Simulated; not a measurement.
Run report: Si₁₆H₇Br, geometry relaxation (part 1 of 2)

The run: geometry relaxation of Si₁₆H₇Br (slab, 24 atoms in the cell). Method and program: DFT PBE-D3(BJ), scalar-relativistic, plane waves, PAW, PAW set soft_1, no spin polarisation.

The input holds or restrains some coordinates. Forces given for the steps count only the free coordinates. It belongs to a series of runs on one base structure; here: end point A relaxed.

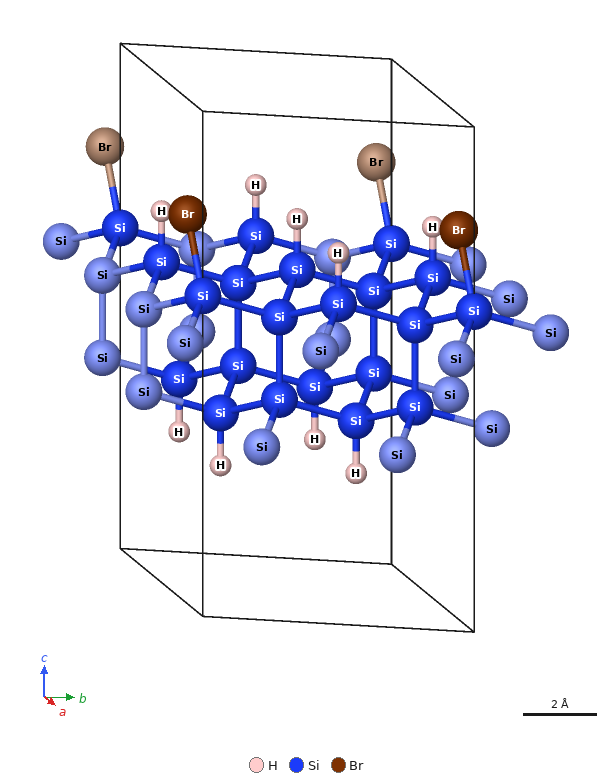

Figure 1. The input geometry (ball-and-stick view of the cell of the calculation, with the vacuum cut short, seen slightly off an axis; neighbours outside the cell are drawn fainter). An atom can appear more than once, as a periodic image.

**The input**
```yaml
crystal:
  lattice:
    - [7.67918, 0.0, 0.0]
    - [3.83959, 6.650365, 0.0]
    - [0.0, 0.0, 17.868765]
  atoms:
    - { symbol: H, position: [0.1666667, 0.1666667, 0.0559636] }
    - { symbol: H, position: [0.6666667, 0.1666667, 0.0559636] }
    - { symbol: H, position: [0.1666667, 0.6666667, 0.0559636] }
    - { symbol: H, position: [0.6666667, 0.6666667, 0.0559636] }
    - { symbol: Si, position: [0.1666667, 0.1666667, 0.1399089] }
    - { symbol: Si, position: [0.6666667, 0.1666667, 0.1399089] }
    - { symbol: Si, position: [0.1666667, 0.6666667, 0.1399089] }
    - { symbol: Si, position: [0.6666667, 0.6666667, 0.1399089] }
    - { symbol: Si, position: [-0.1666667, 0.3333333, 0.1837706] }
    - { symbol: Si, position: [0.3333333, 0.3333333, 0.1837706] }
    - { symbol: Si, position: [-0.1666667, 0.8333333, 0.1837706] }
    - { symbol: Si, position: [0.3333333, 0.8333333, 0.1837706] }
    - { symbol: Si, position: [-0.1666667, 0.3333333, 0.3153554] }
    - { symbol: Si, position: [0.3333333, 0.3333333, 0.3153554] }
    - { symbol: Si, position: [-0.1666667, 0.8333333, 0.3153554] }
    - { symbol: Si, position: [0.3333333, 0.8333333, 0.3153554] }
    - { symbol: Si, position: [0.0, 0.0, 0.359217] }
    - { symbol: Si, position: [0.5, 0.0, 0.359217] }
    - { symbol: Si, position: [0.0, 0.5, 0.359217] }
    - { symbol: Si, position: [0.5, 0.5, 0.359217] }
    - { symbol: H, position: [0.5, 0.0, 0.4403642] }
    - { symbol: H, position: [0.0, 0.5, 0.4403642] }
    - { symbol: H, position: [0.5, 0.5, 0.4403642] }
    - { symbol: Br, position: [0.8401645, -0.0075157, 0.4717038] }
basis:
  ecutwfc: 420.0
kpoints:
  mp_grid: { grid: [2, 2, 1] }
hamiltonian:
  xc: pbe
  dispersion: d3bj
  pseudopotentials: { kind: paw, paw: { folder: soft_1 } }
scf:
  occupations: { method: gaussian, width: 0.02 }
  lower_state_search: "off"
relax:
  f_tol: 0.03
  max_steps: 60
  adjacent_minimum: "off"
  constraints: [{ sites: [0, 1, 2, 3, 4, 5, 6, 7] }]
```

Machine: 1 thread of Arm Neoverse V1, 24 GiB of memory available, shared host.

Launch command:
```bash
dft run input.yaml --threads 1 --pin off --max-ram 3072MiB --backend cpu --events-out ev --progress --plain --runs-dir out
```

**Log**
```
Engine: dft, aarch64-unknown-linux-gnu
Pseudopotentials: kind: paw
Pseudopotential: H, paw, valence charge 1, recommended cutoff 420 eV (normal), [file]
Pseudopotential: Si, paw, valence charge 4, recommended cutoff 420 eV (normal), [file]
Pseudopotential: Br, paw, valence charge 7, recommended cutoff 420 eV (normal), [file]
Functional definition: PBE
  parameter kappa = 0.804
  parameter beta = 0.06672455060314922
  exchange = pbe_x(kappa = kappa, mu = beta*pi^2/3)
  correlation = pbe_c(beta = beta)
Crystal: 24 atoms, lattice volume = 912.546 Å³
Basis set: ecut = 420 eV, 17813 PW (Γ), exchange–correlation on 108×108×240 points (8 copies of the dense FFT grid, shifted against one another)
Bands: 63, of which v1, the nominal top of the filled ones, is band 39 counted from 1 (38 counted from 0)
Symmetry: 1 space group operations
Space group: P1 (ITA 1), of the structure as read, at distance tolerance 9.7e-5 Å
k-points: 4
Non-local potential: H, projectors of the file, l = 0: 2, l = 1: 1
Non-local potential: Si, projectors of the file, l = 0: 2, l = 1: 2, l = 2: 1
Non-local potential: Br, projectors of the file, l = 0: 2, l = 1: 2, l = 2: 2
PAW form: soft (Blöchl's): semilocal exchange-correlation on the pseudo side does not see the compensation charge
PAW one-centre angular grid: H, 110 points (default); XC on 64 Gauss nodes
PAW one-centre angular grid: Si, 110 points (default); XC on 64 Gauss nodes
PAW one-centre angular grid: Br, 110 points (default); XC on 64 Gauss nodes
Initial density: superposition of atomic densities (neutral atoms: chi_scale 0, normalization atom)
Initial wavefunctions: pseudopotential atomic-orbital guess
Functional: x = pbe(κ = 0.804, μ = 0.2195149727645171), c = pbe(β = 0.06672455060314922)
SCF iter   1: F=—  HF=-13074.104580 eV  |F-HF|=—  |Δ(HF+E_count)|=         —  Δρ=3.99e-2  dr2=1.34e1  ethr=3.10e-3  ⟨swp⟩=10.8  Hψ=1782  notcnv=0  defer=28
preconditioner: auto → Resta (q_TF=auto, 1.811 Å⁻¹)  ε∞=2.5  [insulator: Δε(μ)=1.692 eV  Ē_g=8.890 eV  σ=0.020 eV  W_gap=1.00  n_scr=94 (ndim 8)  ℏωp=10.9 eV  f_vac=0.456  D(μ)=0.00/eV (n_scr^D=0)  ε∞_Penn≈2.5  vacuum switching on, ρ_ref=5.7e-3 e/Å³]
SCF iter   2: F=—  HF=-13071.008712 eV  |F-HF|=—  |Δ(HF+E_count)|=    3.10e0  Δρ=1.93e-2  dr2=3.30e0  ethr=3.10e-3  ⟨swp⟩=2.8  Hψ=455  notcnv=0  defer=66
SCF iter   3: F=—  HF=-13070.143424 eV  |F-HF|=—  |Δ(HF+E_count)|=   8.65e-1  Δρ=2.08e-3  dr2=1.50e-1  ethr=3.10e-3  ⟨swp⟩=3.0  Hψ=377  notcnv=0  defer=66
SCF iter   4: F=—  HF=-13070.141670 eV  |F-HF|=—  |Δ(HF+E_count)|=   1.75e-3  Δρ=1.10e-3  dr2=4.24e-2  ethr=1.92e-4  ⟨swp⟩=4.8  Hψ=471  notcnv=0  defer=66
SCF iter   5: F=—  HF=-13070.141076 eV  |F-HF|=—  |Δ(HF+E_count)|=   5.95e-4  Δρ=4.38e-4  dr2=3.57e-3  ethr=5.44e-5  ⟨swp⟩=3.8  Hψ=328  notcnv=0  defer=66
SCF iter   6: F=—  HF=-13070.141723 eV  |F-HF|=—  |Δ(HF+E_count)|=   6.47e-4  Δρ=1.27e-4  dr2=2.90e-4  ethr=4.58e-6  ⟨swp⟩=2.2  Hψ=356  notcnv=0  defer=66
SCF iter   7: F=—  HF=-13070.141891 eV  |F-HF|=—  |Δ(HF+E_count)|=   1.68e-4  Δρ=3.87e-5  dr2=3.37e-5  ethr=3.72e-7  ⟨swp⟩=2.0  Hψ=342  notcnv=0  defer=66
SCF iter   8: F=-13070.141903 eV  HF=-13070.141902 eV  |F-HF|=4.16e-7  |Δ(HF+E_count)|=   1.13e-5  Δρ=1.08e-5  dr2=1.96e-6  ethr=2.88e-8  ⟨swp⟩=5.0  Hψ=793  notcnv=0
SCF 1 converged in 8 iterations: F = -13070.141903 eV  dr2 = 1.96e-6
  greatest PAW one-centre occupation: 0.918 electrons in one spin orbital (limit 2), on the Br atom at site 23 (counted from 0), in its partial waves of l = 0
relax step   1: F+E_penalty+E_count = -13070.14190261 eV  Δ(F+E_penalty+E_count) = +0.000e0 eV  max|allowed force component| = 1.461e0 eV/Å  Δτ_max = 0.0000 Å  (8 SCF iters, dr2 threshold 2.25e-5 eV, accepted)
Initial density: handed on by an earlier stage of this run
Initial wavefunctions: those handed on with the density
iter 1 solved again at ethr=5.88e-5 eV; its pass at ethr=3.10e-3 eV (dr2=4.59e-2 eV) is discarded
SCF iter   1: F=—  HF=-13070.535834 eV  |F-HF|=—  |Δ(HF+E_count)|=         —  Δρ=2.42e-3  dr2=4.66e-2  ethr=5.88e-5  ⟨swp⟩=2.5  Hψ=1109  notcnv=0  defer=66
preconditioner: auto → Resta (q_TF=auto, 1.811 Å⁻¹)  ε∞=2.6  [insulator: Δε(μ)=1.354 eV  Ē_g=8.648 eV  σ=0.020 eV  W_gap=1.00  n_scr=94 (ndim 8)  ℏωp=10.9 eV  f_vac=0.490  D(μ)=0.00/eV (n_scr^D=0)  ε∞_Penn≈2.6  vacuum switching on, ρ_ref=5.4e-3 e/Å³]
SCF iter   2: F=—  HF=-13070.525767 eV  |F-HF|=—  |Δ(HF+E_count)|=   1.01e-2  Δρ=1.21e-3  dr2=1.09e-2  ethr=5.88e-5  ⟨swp⟩=2.5  Hψ=254  notcnv=0  defer=66
SCF iter   3: F=—  HF=-13070.524244 eV  |F-HF|=—  |Δ(HF+E_count)|=   1.52e-3  Δρ=2.03e-4  dr2=1.39e-3  ethr=1.40e-5  ⟨swp⟩=3.0  Hψ=385  notcnv=0  defer=66
SCF iter   4: F=—  HF=-13070.524122 eV  |F-HF|=—  |Δ(HF+E_count)|=   1.22e-4  Δρ=7.90e-5  dr2=2.66e-4  ethr=1.78e-6  ⟨swp⟩=1.8  Hψ=262  notcnv=0  defer=66
SCF iter   5: F=-13070.524093 eV  HF=-13070.524096 eV  |F-HF|=3.13e-6  |Δ(HF+E_count)|=   2.60e-5  Δρ=2.77e-5  dr2=1.49e-5  ethr=1.28e-7  ⟨swp⟩=3.2  Hψ=844  notcnv=0
SCF 2 converged in 5 iterations: F = -13070.524093 eV  dr2 = 1.49e-5
  greatest PAW one-centre occupation: 0.917 electrons in one spin orbital (limit 2), on the Br atom at site 23 (counted from 0), in its partial waves of l = 0
relax step   2: F+E_penalty+E_count = -13070.52409328 eV  Δ(F+E_penalty+E_count) = -3.822e-1 eV  max|allowed force component| = 1.051e0 eV/Å  Δτ_max = 0.1901 Å  (5 SCF iters, dr2 threshold 1.00e-4 eV, accepted)
SCF iter   1: F=—  HF=-13070.728825 eV  |F-HF|=—  |Δ(HF+E_count)|=         —  Δρ=2.15e-3  dr2=3.55e-2  ethr=5.32e-4  ⟨swp⟩=6.8  Hψ=674  notcnv=0  defer=69
preconditioner: auto → Resta (q_TF=auto, 1.811 Å⁻¹)  ε∞=2.6  [insulator: Δε(μ)=1.347 eV  Ē_g=8.643 eV  σ=0.020 eV  W_gap=1.00  n_scr=94 (ndim 8)  ℏωp=10.9 eV  f_vac=0.489  D(μ)=0.00/eV (n_scr^D=0)  ε∞_Penn≈2.6  vacuum switching on, ρ_ref=5.4e-3 e/Å³]
SCF iter   2: F=—  HF=-13070.721930 eV  |F-HF|=—  |Δ(HF+E_count)|=   6.89e-3  Δρ=1.06e-3  dr2=7.97e-3  ethr=4.55e-5  ⟨swp⟩=3.0  Hψ=381  notcnv=0  defer=69
SCF iter   3: F=—  HF=-13070.720840 eV  |F-HF|=—  |Δ(HF+E_count)|=   1.09e-3  Δρ=2.31e-4  dr2=1.40e-3  ethr=1.02e-5  ⟨swp⟩=2.0  Hψ=352  notcnv=0  defer=69
SCF iter   4: F=—  HF=-13070.720679 eV  |F-HF|=—  |Δ(HF+E_count)|=   1.60e-4  Δρ=6.56e-5  dr2=1.40e-4  ethr=1.80e-6  ⟨swp⟩=2.0  Hψ=281  notcnv=0  defer=69
SCF iter   5: F=-13070.720672 eV  HF=-13070.720673 eV  |F-HF|=1.05e-6  |Δ(HF+E_count)|=   6.63e-6  Δρ=2.74e-5  dr2=1.08e-5  ethr=8.86e-8  ⟨swp⟩=3.8  Hψ=828  notcnv=0
SCF 3 converged in 5 iterations: F = -13070.720672 eV  dr2 = 1.08e-5
  greatest PAW one-centre occupation: 0.916 electrons in one spin orbital (limit 2), on the Br atom at site 23 (counted from 0), in its partial waves of l = 0
relax step   3: F+E_penalty+E_count = -13070.72067181 eV  Δ(F+E_penalty+E_count) = -1.966e-1 eV  max|allowed force component| = 6.927e-1 eV/Å  Δτ_max = 0.1949 Å  (5 SCF iters, dr2 threshold 6.91e-5 eV, accepted)
SCF iter   1: F=—  HF=-13070.838460 eV  |F-HF|=—  |Δ(HF+E_count)|=         —  Δρ=1.78e-3  dr2=2.34e-2  ethr=4.13e-4  ⟨swp⟩=6.2  Hψ=619  notcnv=0  defer=68
preconditioner: auto → Resta (q_TF=auto, 1.811 Å⁻¹)  ε∞=2.6  [insulator: Δε(μ)=1.351 eV  Ē_g=8.657 eV  σ=0.020 eV  W_gap=1.00  n_scr=94 (ndim 8)  ℏωp=10.9 eV  f_vac=0.488  D(μ)=0.00/eV (n_scr^D=0)  ε∞_Penn≈2.6  vacuum switching on, ρ_ref=5.4e-3 e/Å³]
SCF iter   2: F=—  HF=-13070.834302 eV  |F-HF|=—  |Δ(HF+E_count)|=   4.16e-3  Δρ=8.82e-4  dr2=5.21e-3  ethr=3.00e-5  ⟨swp⟩=2.8  Hψ=380  notcnv=0  defer=68
SCF iter   3: F=—  HF=-13070.833682 eV  |F-HF|=—  |Δ(HF+E_count)|=   6.20e-4  Δρ=1.79e-4  dr2=6.28e-4  ethr=6.68e-6  ⟨swp⟩=2.0  Hψ=330  notcnv=0  defer=68
SCF iter   4: F=-13070.833592 eV  HF=-13070.833626 eV  |F-HF|=3.39e-5  |Δ(HF+E_count)|=   5.58e-5  Δρ=5.12e-5  dr2=6.04e-5  ethr=1.28e-7  ⟨swp⟩=4.0  Hψ=975  notcnv=0
SCF 4 converged in 4 iterations: F = -13070.833592 eV  dr2 = 6.04e-5
relax step   4: F+E_penalty+E_count = -13070.83359216 eV  Δ(F+E_penalty+E_count) = -1.129e-1 eV  max|allowed force component| = 4.324e-1 eV/Å  Δτ_max = 0.1949 Å  (4 SCF iters, dr2 threshold 1.00e-4 eV, accepted)
SCF iter   1: F=—  HF=-13070.908975 eV  |F-HF|=—  |Δ(HF+E_count)|=         —  Δρ=1.74e-3  dr2=2.06e-2  ethr=3.15e-4  ⟨swp⟩=6.8  Hψ=668  notcnv=0  defer=68
preconditioner: auto → Resta (q_TF=auto, 1.811 Å⁻¹)  ε∞=2.6  [insulator: Δε(μ)=1.347 eV  Ē_g=8.663 eV  σ=0.020 eV  W_gap=1.00  n_scr=94 (ndim 8)  ℏωp=10.9 eV  f_vac=0.487  D(μ)=0.00/eV (n_scr^D=0)  ε∞_Penn≈2.6  vacuum switching on, ρ_ref=5.4e-3 e/Å³]
SCF iter   2: F=—  HF=-13070.905701 eV  |F-HF|=—  |Δ(HF+E_count)|=   3.27e-3  Δρ=8.94e-4  dr2=5.42e-3  ethr=2.64e-5  ⟨swp⟩=2.2  Hψ=345  notcnv=0  defer=68
SCF iter   3: F=—  HF=-13070.905022 eV  |F-HF|=—  |Δ(HF+E_count)|=   6.79e-4  Δρ=1.07e-4  dr2=2.21e-4  ethr=6.95e-6  ⟨swp⟩=2.0  Hψ=323  notcnv=0  defer=68
SCF iter   4: F=-13070.905003 eV  HF=-13070.905012 eV  |F-HF|=8.92e-6  |Δ(HF+E_count)|=   1.04e-5  Δρ=4.06e-5  dr2=2.62e-5  ethr=9.34e-8  ⟨swp⟩=4.0  Hψ=963  notcnv=0
SCF 5 converged in 4 iterations: F = -13070.905003 eV  dr2 = 2.62e-5
relax step   5: F+E_penalty+E_count = -13070.90500264 eV  Δ(F+E_penalty+E_count) = -7.141e-2 eV  max|allowed force component| = 2.711e-1 eV/Å  Δτ_max = 0.1997 Å  (4 SCF iters, dr2 threshold 7.28e-5 eV, accepted)
SCF iter   1: F=—  HF=-13070.950078 eV  |F-HF|=—  |Δ(HF+E_count)|=         —  Δρ=1.83e-3  dr2=2.21e-2  ethr=2.80e-4  ⟨swp⟩=6.2  Hψ=654  notcnv=0  defer=72
preconditioner: auto → Resta (q_TF=auto, 1.811 Å⁻¹)  ε∞=2.6  [insulator: Δε(μ)=1.346 eV  Ē_g=8.669 eV  σ=0.020 eV  W_gap=1.00  n_scr=94 (ndim 8)  ℏωp=10.9 eV  f_vac=0.486  D(μ)=0.00/eV (n_scr^D=0)  ε∞_Penn≈2.6  vacuum switching on, ρ_ref=5.5e-3 e/Å³]
SCF iter   2: F=—  HF=-13070.946857 eV  |F-HF|=—  |Δ(HF+E_count)|=   3.22e-3  Δρ=9.52e-4  dr2=5.84e-3  ethr=2.83e-5  ⟨swp⟩=2.0  Hψ=340  notcnv=0  defer=72
SCF iter   3: F=—  HF=-13070.946203 eV  |F-HF|=—  |Δ(HF+E_count)|=   6.54e-4  Δρ=1.10e-4  dr2=2.63e-4  ethr=7.48e-6  ⟨swp⟩=2.0  Hψ=312  notcnv=0  defer=72
SCF iter   4: F=—  HF=-13070.946182 eV  |F-HF|=—  |Δ(HF+E_count)|=   2.11e-5  Δρ=4.29e-5  dr2=3.32e-5  ethr=3.37e-7  ⟨swp⟩=2.0  Hψ=279  notcnv=0  defer=72
SCF iter   5: F=-13070.946178 eV  HF=-13070.946185 eV  |F-HF|=7.35e-6  |Δ(HF+E_count)|=   3.30e-6  Δρ=1.56e-5  dr2=1.07e-5  ethr=3.67e-8  ⟨swp⟩=5.0  Hψ=778  notcnv=0
SCF 6 converged in 5 iterations: F = -13070.946178 eV  dr2 = 1.07e-5
  greatest PAW one-centre occupation: 0.915 electrons in one spin orbital (limit 2), on the Br atom at site 23 (counted from 0), in its partial waves of l = 0
relax step   6: F+E_penalty+E_count = -13070.94617780 eV  Δ(F+E_penalty+E_count) = -4.118e-2 eV  max|allowed force component| = 1.495e-1 eV/Å  Δτ_max = 0.2000 Å  (5 SCF iters, dr2 threshold 2.86e-5 eV, accepted)
SCF iter   1: F=—  HF=-13070.969541 eV  |F-HF|=—  |Δ(HF+E_count)|=         —  Δρ=1.70e-3  dr2=1.99e-2  ethr=2.74e-4  ⟨swp⟩=6.8  Hψ=666  notcnv=0  defer=72
preconditioner: auto → Resta (q_TF=auto, 1.811 Å⁻¹)  ε∞=2.6  [insulator: Δε(μ)=1.343 eV  Ē_g=8.669 eV  σ=0.020 eV  W_gap=1.00  n_scr=94 (ndim 8)  ℏωp=10.9 eV  f_vac=0.485  D(μ)=0.00/eV (n_scr^D=0)  ε∞_Penn≈2.6  vacuum switching on, ρ_ref=5.5e-3 e/Å³]
SCF iter   2: F=—  HF=-13070.966681 eV  |F-HF|=—  |Δ(HF+E_count)|=   2.86e-3  Δρ=8.86e-4  dr2=5.14e-3  ethr=2.55e-5  ⟨swp⟩=2.0  Hψ=342  notcnv=0  defer=72
SCF iter   3: F=—  HF=-13070.965955 eV  |F-HF|=—  |Δ(HF+E_count)|=   7.27e-4  Δρ=1.05e-4  dr2=2.07e-4  ethr=6.59e-6  ⟨swp⟩=2.0  Hψ=313  notcnv=0  defer=72
SCF iter   4: F=—  HF=-13070.965944 eV  |F-HF|=—  |Δ(HF+E_count)|=   1.09e-5  Δρ=3.83e-5  dr2=2.12e-5  ethr=2.66e-7  ⟨swp⟩=2.0  Hψ=285  notcnv=0  defer=72
SCF iter   5: F=—  HF=-13070.965949 eV  |F-HF|=—  |Δ(HF+E_count)|=   5.38e-6  Δρ=1.45e-5  dr2=1.27e-5  ethr=8.70e-9  ⟨swp⟩=5.0  Hψ=849  notcnv=0
SCF iter   6: F=-13070.965948 eV  HF=-13070.965948 eV  |F-HF|=3.63e-8  |Δ(HF+E_count)|=   1.22e-6  Δρ=3.72e-6  dr2=2.95e-7  ethr=8.70e-9  ⟨swp⟩=3.0  Hψ=790  notcnv=0
SCF 7 converged in 6 iterations: F = -13070.965948 eV  dr2 = 2.95e-7
relax step   7: F+E_penalty+E_count = -13070.96594786 eV  Δ(F+E_penalty+E_count) = -1.977e-2 eV  max|allowed force component| = 4.642e-2 eV/Å  Δτ_max = 0.2000 Å  (6 SCF iters, dr2 threshold 6.79e-6 eV, accepted)
SCF iter   1: F=—  HF=-13070.968983 eV  |F-HF|=—  |Δ(HF+E_count)|=         —  Δρ=7.09e-4  dr2=3.46e-3  ethr=4.14e-5  ⟨swp⟩=5.2  Hψ=644  notcnv=0  defer=72
preconditioner: auto → Resta (q_TF=auto, 1.811 Å⁻¹)  ε∞=2.6  [insulator: Δε(μ)=1.345 eV  Ē_g=8.669 eV  σ=0.020 eV  W_gap=1.00  n_scr=94 (ndim 8)  ℏωp=10.9 eV  f_vac=0.485  D(μ)=0.00/eV (n_scr^D=0)  ε∞_Penn≈2.6  vacuum switching on, ρ_ref=5.5e-3 e/Å³]
SCF iter   2: F=—  HF=-13070.968440 eV  |F-HF|=—  |Δ(HF+E_count)|=   5.43e-4  Δρ=3.65e-4  dr2=8.47e-4  ethr=4.44e-6  ⟨swp⟩=1.8  Hψ=295  notcnv=0  defer=72
SCF iter   3: F=—  HF=-13070.968331 eV  |F-HF|=—  |Δ(HF+E_count)|=   1.09e-4  Δρ=4.57e-5  dr2=3.41e-5  ethr=1.09e-6  ⟨swp⟩=2.0  Hψ=322  notcnv=0  defer=72
SCF iter   4: F=—  HF=-13070.968212 eV  |F-HF|=—  |Δ(HF+E_count)|=   1.20e-4  Δρ=1.51e-5  dr2=2.73e-6  ethr=4.37e-8  ⟨swp⟩=2.0  Hψ=285  notcnv=0  defer=72
SCF iter   5: F=—  HF=-13070.968213 eV  |F-HF|=—  |Δ(HF+E_count)|=   1.24e-6  Δρ=5.80e-6  dr2=2.36e-6  ethr=3.51e-9  ⟨swp⟩=2.0  Hψ=336  notcnv=0  defer=72
SCF iter   6: F=-13070.968213 eV  HF=-13070.968213 eV  |F-HF|=5.27e-9  |Δ(HF+E_count)|=   3.12e-7  Δρ=1.50e-6  dr2=3.33e-8  ethr=1.28e-10  ⟨swp⟩=4.0  Hψ=960  notcnv=0
SCF 8 converged in 6 iterations: F = -13070.968213 eV  dr2 = 3.33e-8
relax step   8: F+E_penalty+E_count = -13070.96821259 eV  Δ(F+E_penalty+E_count) = -2.265e-3 eV  max|allowed force component| = 7.259e-3 eV/Å  Δτ_max = 0.0803 Å  (6 SCF iters, accepted)
```

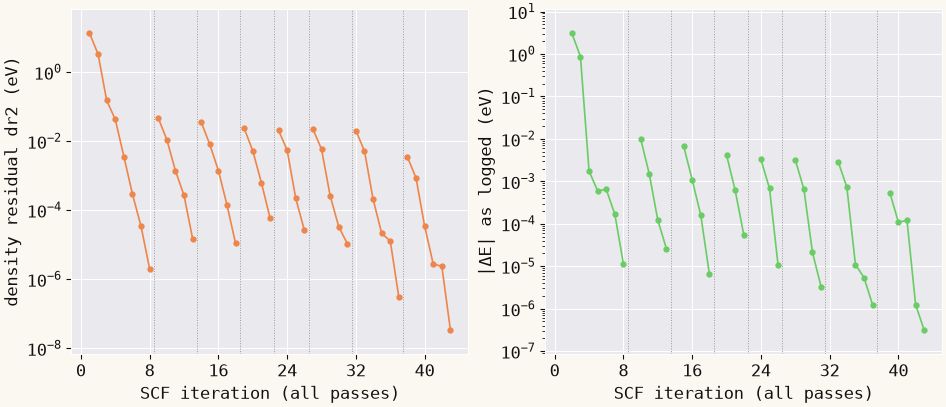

Figure 2. Convergence of the self-consistent field: density residual dr2 and size of the energy change against the SCF iteration. The dotted lines part the SCF passes of the relaxation: geometry steps, rejected trials and re-solves on a re-selected basis. The 8 passes take 4 to 8 iterations each, 43 in all.

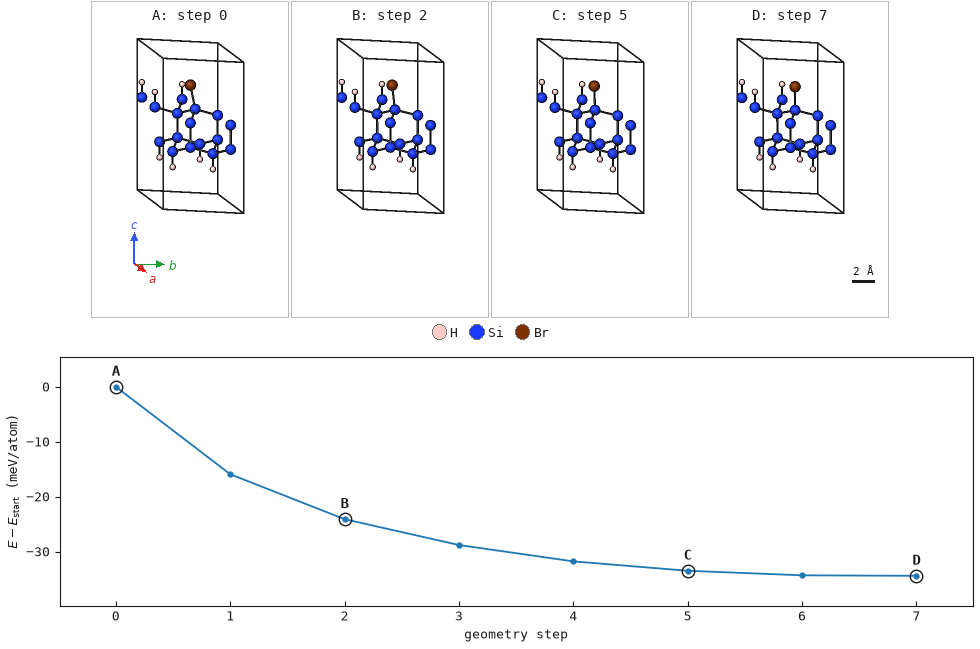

Figure 3. Frames of the restrained relaxation (ball-and-stick view of the cell of the calculation, with the vacuum cut short (origin shifted), seen slightly off an axis) above the curves, on which the letters mark them (the first geometry is step 0 here and step 1 in the log).

The PBE-D3(BJ) relaxation behind this (24 atoms in its input) needed 81 s (wall time) on one thread of Arm Neoverse V1. The machine was shared, so the time is rough. The program was a development build.
